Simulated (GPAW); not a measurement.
## CaSe (honeycomb monolayer): G0W0 on several meshes in GPAW

How does the mesh move the gap of CaSe (honeycomb monolayer)?

Method: LDA and many-body steps on it, plane waves, in GPAW 26.7.0.

### Step 1. The starting structure

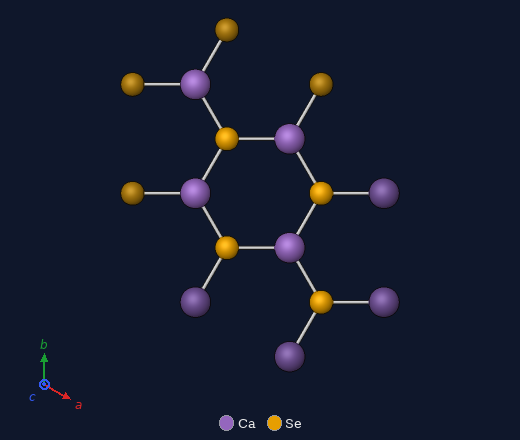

The cell as given, from above (calcium purple, selenium orange). 2×2×1 cells are drawn. Some periodic images of atoms are drawn too.

The cell holds 2 atoms: 1 Ca and 1 Se. Its edges and angles: a = 4.683 Å, b = 4.683 Å, c = 11.400 Å, α = 90.0°, β = 90.0°, γ = 120.0°. Vacuum lies along c.

As a file:

```cif
data_structure
_symmetry_space_group_name_H-M 'P 1'
_symmetry_Int_Tables_number 1
_cell_length_a 4.6831
_cell_length_b 4.6831
_cell_length_c 11.4000
_cell_angle_alpha 90.000
_cell_angle_beta 90.000
_cell_angle_gamma 120.000
_cell_volume 216.53
loop_
_atom_site_label
_atom_site_type_symbol
_atom_site_fract_x
_atom_site_fract_y
_atom_site_fract_z
_atom_site_occupancy
Ca1 Ca 0.33333 0.66667 0.49884 1
Se2 Se 0.66667 0.33333 0.50118 1
```

The structure was relaxed with LDA. The runs that relaxed it are not among those shown.

### Step 2. Empty states on the mesh, 6×6×1 mesh, 361 bands

This step: GPAW 26.7.0; DFT, LDA, plane waves, PAW.

The sums over transitions need many empty states on a uniform mesh; this step solves for them.

Input file run.py:

```python
import json
import numpy as np
from gpaw.mpi import world
from gpaw import GPAW

calc = GPAW('gs.gpw').fixed_density(kpts={'size': (6, 6, 1), 'gamma': True},
    parallel={'domain': 1, 'band': 1},
    txt='nscf.txt')
calc.diagonalize_full_hamiltonian(nbands=361)
calc.write('full.gpw', mode='all')
res = {}
kpts = calc.get_ibz_k_points()
res['kpts'] = kpts
res['eigenvalues'] = [calc.get_eigenvalues(kpt=k) for k in range(len(kpts))]
res['n_electrons'] = calc.get_number_of_electrons()

if world.rank == 0:
    with open('result.json', 'w') as f:
        json.dump(res, f, default=lambda x: x.tolist())
```

Started as:

```console
$ mpirun -n 7 gpaw python run.py
```

Numbers of over 12 decimals in the logs are rounded to 6 here.

Log:

```text
Diagonalizing LCAO Hamiltonian
Converting LCAO to pw mode
convergence criteria:
- Maximum integral of absolute [eigenst]ate change: 4e-08 eV^2 / valence electron
maximum number of iterations: 100

SCF iterations
|iter     |     time |      energy | eigst |  dens |
|iter:   1|  |             | +2.03 |       |
|iter:   2|  |             | +0.63 |       |
|iter:   3|  |             | -0.18 |       |
[...]
|iter:  42|  |             | -7.10 |       |
|iter:  43|  |             | -7.27 |       |
|iter:  44|  |             | -7.45c|       |
SCF steps: 44
  __  _  _
 | _ |_)|_||  |
 |__||  | ||/\| - 26.7.0

Input parameters:
  mode=PW(ecut=450.000000),
  convergence={'density': 1e-06, 'bands': -3},
  gpts=array([24, 24, 56]),
  kpts=MonkhorstPack(size=(6, 6, 1), gamma=True),
  maxiter=100,
  nbands=15,
  occupations=Occupations(name='fermi-dirac', width=0.001, fixmagmom=False),
  parallel={'domain': 1, 'band': 1},
  xc=XC(name='LDA')
Matrix size: 4641x4641
# Writing to full.gpw (mode='all')
  [... matrices ...]

timing:  # [seconds]
  Total: 125.009  # ━━━━━━━━━━━━━━━━━━━━━━━━━━━━━━━━━━━━━━━━━━━━━━━━━━━━━━━━━
```

It took 2.2 min on 7 MPI ranks of Arm Neoverse V1, shared host; peak memory 11 GiB.

This step gave:

| Quantity | Value |
| --- | --- |
| gap | 2.992 eV |
| k of the valence top | 0.3333, 0.3333, 0 |
| k of the conduction bottom | 0, 0, 0 |
| least direct gap | 3.152 eV |
| k points computed | 7 |
| lowest point of the top converged band, above the valence top | 80.5112 eV |

On this mesh the gap is 2.992 eV.

### Step 3. 6×6×1

G0W0 replaces the xc potential by the self-energy, built once from these orbitals. Only a window of levels is corrected, while the sums run over the empty bands that the input names.

This step: G0W0 on LDA, plane waves, PAW.

Input file run.py:

```python
import json
import numpy as np
from gpaw.mpi import world
from gpaw.response.g0w0 import G0W0

gw = G0W0('full.gpw',
    filename='gw',
    kpts=[0, 4],
    bands=(6, 10),
    ecut=48,
    nbands=163,
    truncation='2D',
    integrate_gamma='sphere',
    q0_correction=True,
    frequencies={'type': 'nonlinear', 'domega0': 0.15, 'omega2': 15.0},
    eta=0.1,
    nblocksmax=True)
gw.calculate()
res = {mode: {k: v for k, v in r.items() if k != 'sigma_eskwn'}
       for mode, r in gw.all_results.items()}

if world.rank == 0:
    with open('result.json', 'w') as f:
        json.dump(res, f, default=lambda x: x.tolist())
```

Started as:

```console
$ mpirun -n 8 gpaw python run.py
```

Log:

```text
Using integrator: PointIntegrator
NonLinearFrequencyDescriptor(from 0.000 to 87.934 eV, 172 points)
Nonperiodic BCs:  [False False  True]
Using integrator: PointIntegrator
NonLinearFrequencyDescriptor(from 0.000 to 87.934 eV, 172 points)
Nonperiodic BCs:  [False False  True]
Applying analytical 2D correction to W:
    Evaluating Gamma point contribution to W on a 15x15x1 grid
  ___  _ _ _
 |   || | | |
 | | || | | |
 |__ ||_____|
 |___|

BZ k-points: Symmetries present (total): 6

  [... matrices ...]
36 k-points: 6 x 6 x 1 Monkhorst-Pack grid + [1/12,1/12,0.000000]
7 k-points in the irreducible part of the Brillouin zone
       k-points in crystal coordinates                weights
   0:     0.00000000    0.00000000    0.00000000          1/36
   1:     0.16666667    0.00000000    0.00000000          6/36
   2:     0.33333333   -0.16666667    0.00000000          6/36
   3:     0.33333333    0.00000000    0.00000000          6/36
   4:     0.33333333    0.33333333    0.00000000          2/36
   5:     0.50000000    0.33333333    0.00000000         12/36
   6:     0.50000000    0.50000000    0.00000000          3/36

Distributing spins, k-points and bands (1 x 2 x 4) over 1 process
Number of blocks: 8

Quasi particle states:
k-points (IBZ indices): [0, 4]
Band range: (6, 10)
  [... matrices ...]
Computational parameters:
Plane wave cut-off: 48 eV
Number of bands: 163
Coulomb cutoff: 2D
Broadening: 0.1 eV

fxc modes: GW
Kernel: RPA
Using full-frequency real axis integration
Summing all q:

Calculating screened Coulomb potential
2D Coulomb truncation
NonLinearFrequencyDescriptor(from 0.000 to 87.934 eV, 172 points)
Removing empty qpoint cache files...

Calculating chi0 body with:
    Ground state adapter containing:
    Number of spins: 1
    Number of kpoints: 36
    Number of irreducible kpoints: 7
    Number of completely occupied states: 8
    Number of partially occupied states: 8
    Occupied states memory: 3.9375 M / cpu

    Linear response parametrization:
    q_c: [1.3877787807814457e-17, 1.3877787807814457e-17, 0.0]
    Number of frequency points: 172
    Planewave cutoff: 48.0
    Number of bands: 163
    Number of planewaves: 175
    Broadening (eta): 0.1
    comm.size: 8
    kncomm.size: 1
    blockcomm.size: 8

    Memory estimate of potentially large arrays:
        chi0_wGG: 10.046959 M / cpu
Integrating chi0 body.

Symmetries of q_c:
    Direct symmetries (Uq -> q): 6
    Indirect symmetries (TUq -> q): 6
In total 12 allowed symmetries.

  [... matrices ...]
7 groups of equivalent kpoints. 80.555556% reduction.

Integral kind: spectral function
Integrating chi0 head and wings.

Symmetries of q_c:
    Direct symmetries (Uq -> q): 6
    Indirect symmetries (TUq -> q): 6
In total 12 allowed symmetries.

  [... matrices ...]
7 groups of equivalent kpoints. 80.555556% reduction.

Integral kind: spectral function wings

Calculating chi0 body with:
    Ground state adapter containing:
    Number of spins: 1
    Number of kpoints: 36
    Number of irreducible kpoints: 7
    Number of completely occupied states: 8
    Number of partially occupied states: 8
[... the further q-points ...]

Results:
f:      Occupation numbers
eps:     KS-eigenvalues [eV]
vxc:     KS vxc [eV]
exx:     Exact exchange [eV]
sigma:   Self-energies [eV]
dsigma:  Self-energy derivatives
Z:       Renormalization factors
qp:      QP-energies [eV]

k-point 0 (0): (0.000, 0.000, 0.000)                GW
band       f     eps     vxc     exx   sigma  dsigma       Z      qp
                                                                   GW
   6   1.000  -3.796 -14.434 -17.071   1.371  -0.317   0.759  -4.757
   7   1.000  -3.432 -11.933 -14.916   1.243  -0.317   0.759  -4.753
   8   0.000  -0.280  -6.360  -2.853  -2.088  -0.188   0.842   0.916
   9   0.000   1.737 -11.291  -5.859  -2.813  -0.264   0.791   3.808

k-point 1 (4): (0.333, 0.333, 0.000)                GW
band       f     eps     vxc     exx   sigma  dsigma       Z      qp
                                                                   GW
   6   1.000  -3.804 -13.411 -16.457   1.429  -0.303   0.767  -5.046
   7   1.000  -3.271 -12.866 -15.595   1.194  -0.276   0.783  -4.473
   8   0.000   0.565 -12.874  -7.082  -2.803  -0.256   0.796   2.944
   9   0.000   0.824 -11.309  -5.550  -2.898  -0.259   0.794   3.095
```

The job ended after 43 s (8 MPI ranks; peak memory 2.9 GiB).

This step gave:

```
G0W0 gap on the points computed              : 5.389 eV
least direct G0W0 gap on the computed points : 5.669 eV
Z at the valence top                         : 0.7834
Z at the conduction bottom                   : 0.8420
starting gap on the mesh                     : 2.992 eV
k of the valence top                         : 0.3333, 0.3333, 0
k of the conduction bottom                   : 0, 0, 0
```

The gap on the mesh goes from 2.99 eV to 5.39 eV, a correction of +2.40 eV.

### Step 4. Empty states on the mesh, 3×3×1 mesh, 173 bands

This step: DFT, LDA, plane waves, PAW.

Input file run.py:

```python
import json
import numpy as np
from gpaw.mpi import world
from gpaw import GPAW

calc = GPAW('gs.gpw').fixed_density(kpts={'size': (3, 3, 1), 'gamma': True},
    nbands=201,
    convergence={'bands': 173},
    txt='nscf.txt')
calc.write('full.gpw', mode='all')
res = {}
kpts = calc.get_ibz_k_points()
res['kpts'] = kpts
res['eigenvalues'] = [calc.get_eigenvalues(kpt=k) for k in range(len(kpts))]
res['n_electrons'] = calc.get_number_of_electrons()

if world.rank == 0:
    with open('result.json', 'w') as f:
        json.dump(res, f, default=lambda x: x.tolist())
```

Started as:

```console
$ mpirun -n 8 gpaw python run.py
```

Log:

```text
Diagonalizing LCAO Hamiltonian
Converting LCAO to pw mode
convergence criteria:
- Maximum integral of absolute [eigenst]ate change: 4e-08 eV^2 / valence electron
maximum number of iterations: 100

SCF iterations
|iter     |     time |      energy | eigst |  dens |
|iter:   1|  |             | +4.46 |       |
|iter:   2|  |             | +3.21 |       |
|iter:   3|  |             | +2.09 |       |
[...]
|iter:  13|  |             | -6.51 |       |
|iter:  14|  |             | -7.16 |       |
|iter:  15|  |             | -7.40c|       |
SCF steps: 15
  __  _  _
 | _ |_)|_||  |
 |__||  | ||/\| - 26.7.0

Input parameters:
  mode=PW(ecut=450.000000),
  convergence={'bands': 173},
  gpts=array([24, 24, 56]),
  kpts=MonkhorstPack(size=(3, 3, 1), gamma=True),
  maxiter=100,
  nbands=201,
  occupations=Occupations(name='fermi-dirac', width=0.001, fixmagmom=False),
  parallel={},
  xc=XC(name='LDA')
# Writing to full.gpw (mode='all')
  [... matrices ...]

timing:  # [seconds]
  Total: 0.089  # ━━━━━━━━━━━━━━━━━━━━━━━━━━━━━━━━━━━━━━━━━━━━━━━━━━━━━━━━━━━
```

Wall time 38 s (8 MPI ranks); peak memory 1.3 GiB.

Numbers from this step:

```yaml
gap: 2.992 eV
k_of_the_valence_top: 0.3333, 0.3333, 0
k_of_the_conduction_bottom: 0, 0, 0
least_direct_gap: 3.152 eV
k_points_computed: 3
lowest_point_of_the_top_converged_band_above_the_valence_top: 48.53 eV
```

On this mesh the gap is 2.992 eV.

### Step 5. 3×3×1

This step: G0W0 on LDA, plane waves, PAW.

Input file run.py:

```python
import json
import numpy as np
from gpaw.mpi import world
from gpaw.response.g0w0 import G0W0

gw = G0W0('full.gpw',
    filename='gw',
    kpts=[0, 2],
    bands=(6, 10),
    ecut=48,
    nbands=163,
    truncation='2D',
    integrate_gamma='sphere',
    q0_correction=True,
    frequencies={'type': 'nonlinear', 'domega0': 0.15, 'omega2': 15.0},
    eta=0.1,
    nblocksmax=True)
gw.calculate()
res = {mode: {k: v for k, v in r.items() if k != 'sigma_eskwn'}
       for mode, r in gw.all_results.items()}

if world.rank == 0:
    with open('result.json', 'w') as f:
        json.dump(res, f, default=lambda x: x.tolist())
```

Started as:

```console
$ mpirun -n 8 gpaw python run.py
```

Log:

```text
Using integrator: PointIntegrator
NonLinearFrequencyDescriptor(from 0.000 to 87.934 eV, 172 points)
Nonperiodic BCs:  [False False  True]
Using integrator: PointIntegrator
NonLinearFrequencyDescriptor(from 0.000 to 87.934 eV, 172 points)
Nonperiodic BCs:  [False False  True]
Applying analytical 2D correction to W:
    Evaluating Gamma point contribution to W on a 31x31x1 grid
  ___  _ _ _
 |   || | | |
 | | || | | |
 |__ ||_____|
 |___|

BZ k-points: Symmetries present (total): 6

  [... matrices ...]
9 k-points: 3 x 3 x 1 Monkhorst-Pack grid
3 k-points in the irreducible part of the Brillouin zone
       k-points in crystal coordinates                weights
   0:     0.00000000    0.00000000    0.00000000          1/9
   1:     0.33333333    0.00000000    0.00000000          6/9
   2:     0.33333333    0.33333333    0.00000000          2/9

Distributing spins, k-points and bands (1 x 2 x 4) over 1 process
Number of blocks: 8

Quasi particle states:
k-points (IBZ indices): [0, 2]
Band range: (6, 10)
  [... matrices ...]
Computational parameters:
Plane wave cut-off: 48 eV
Number of bands: 163
Coulomb cutoff: 2D
Broadening: 0.1 eV

fxc modes: GW
Kernel: RPA
Using full-frequency real axis integration
Summing all q:

Calculating screened Coulomb potential
2D Coulomb truncation
NonLinearFrequencyDescriptor(from 0.000 to 87.934 eV, 172 points)
Removing empty qpoint cache files...

Calculating chi0 body with:
    Ground state adapter containing:
    Number of spins: 1
    Number of kpoints: 9
    Number of irreducible kpoints: 3
    Number of completely occupied states: 8
    Number of partially occupied states: 8
    Occupied states memory: 3.9375 M / cpu

    Linear response parametrization:
    q_c: [0.0, 0.0, 0.0]
    Number of frequency points: 172
    Planewave cutoff: 48.0
    Number of bands: 163
    Number of planewaves: 175
    Broadening (eta): 0.1
    comm.size: 8
    kncomm.size: 1
    blockcomm.size: 8

    Memory estimate of potentially large arrays:
        chi0_wGG: 10.046959 M / cpu
Integrating chi0 body.

Symmetries of q_c:
    Direct symmetries (Uq -> q): 6
    Indirect symmetries (TUq -> q): 6
In total 12 allowed symmetries.

  [... matrices ...]
3 groups of equivalent kpoints. 66.666667% reduction.

Integral kind: spectral function
Integrating chi0 head and wings.

Symmetries of q_c:
    Direct symmetries (Uq -> q): 6
    Indirect symmetries (TUq -> q): 6
In total 12 allowed symmetries.

  [... matrices ...]
3 groups of equivalent kpoints. 66.666667% reduction.

Integral kind: spectral function wings

Calculating chi0 body with:
    Ground state adapter containing:
    Number of spins: 1
    Number of kpoints: 9
    Number of irreducible kpoints: 3
    Number of completely occupied states: 8
    Number of partially occupied states: 8
    Occupied states memory: 3.9375 M / cpu

[... the further q-points ...]

Results:
f:      Occupation numbers
eps:     KS-eigenvalues [eV]
vxc:     KS vxc [eV]
exx:     Exact exchange [eV]
sigma:   Self-energies [eV]
dsigma:  Self-energy derivatives
Z:       Renormalization factors
qp:      QP-energies [eV]

k-point 0 (0): (0.000, 0.000, 0.000)                GW
band       f     eps     vxc     exx   sigma  dsigma       Z      qp
                                                                   GW
   6   1.000  -3.796 -14.434 -17.108   1.323  -0.322   0.757  -4.819
   7   1.000  -3.432 -11.933 -14.915   1.179  -0.271   0.787  -4.851
   8   0.000  -0.280  -6.360  -2.826  -2.120  -0.173   0.852   0.926
[...]
k-point 1 (2): (0.333, 0.333, 0.000)                GW
band       f     eps     vxc     exx   sigma  dsigma       Z      qp
                                                                   GW
[...]
8   0.000   0.565 -12.874  -7.096  -2.736  -0.207   0.828   3.084
   9   0.000   0.824 -11.309  -5.546  -2.841  -0.234   0.811   3.192
```

It took 21 s on 8 MPI ranks; peak memory 2.5 GiB.

This step gave:

```yaml
g0w0_gap_on_the_points_computed: 5.449 eV
least_direct_g0w0_gap_on_the_computed_points: 5.745 eV
z_at_the_valence_top: 0.7879
z_at_the_conduction_bottom: 0.8523
starting_gap_on_the_mesh: 2.992 eV
k_of_the_valence_top: 0.3333, 0.3333, 0
k_of_the_conduction_bottom: 0, 0, 0
```

Against G0W0 in GPAW (6×6×1 mesh, 163 bands, screening to 48 eV, full frequency, Hilbert transform), the gap moves by +0.059 eV.

### Step 6. The runs together

Times are wall times on 8 MPI ranks of Arm Neoverse V1, shared host. The host was busy with other work, so they are no guide to cost.

```csv
run,mesh,bands,screening cutoff (eV),DFT gap (eV),gap on the mesh (eV),direct (eV),time
6×6×1,6×6×1,163,48,2.992,5.389,5.669,43 s
3×3×1,3×3×1,163,48,2.992,5.449,5.745,21 s
```

### Step 7. Summary of results

| Property | Result |
| --- | --- |
| 6×6×1 | 5.389 eV |
| 3×3×1 | 5.449 eV |
| known limits | not at the basis limit; no spin-orbit coupling |

**Reading.** 3×3×1: +0.059 eV against 6×6×1. Bands and cutoff are finite, so the gap is not at the basis limit. The miss can reach some tenths of an eV and take either sign; the mesh is an error of its own. These stock PAW sets were not made for GW; the filled d or f shell of Se lies in the frozen core, which bears on start and correction. In the G0W0 runs levels were corrected at 2 k points alone, so a gap called «on the mesh» is the least over those, and an edge elsewhere would be missed. The many-body steps are scalar-relativistic: spin-orbit coupling is not in them.

[Paths, hosts, dates, memory and timing lines, banners, echoed tables and standing remarks are left out of the program output.]

[Logs are printed without paths, hosts, clocks, repeated set-up lines and the standing remarks that a program may print on its own settings, such as how far it seeks lower states.]

[Runs of the session that timed out or met a known fault of the program may be left out.]

[Hosts, paths, dates, database ids (printed as entryN), source tags and the programs' standing remarks are cut or masked in the printed files.]
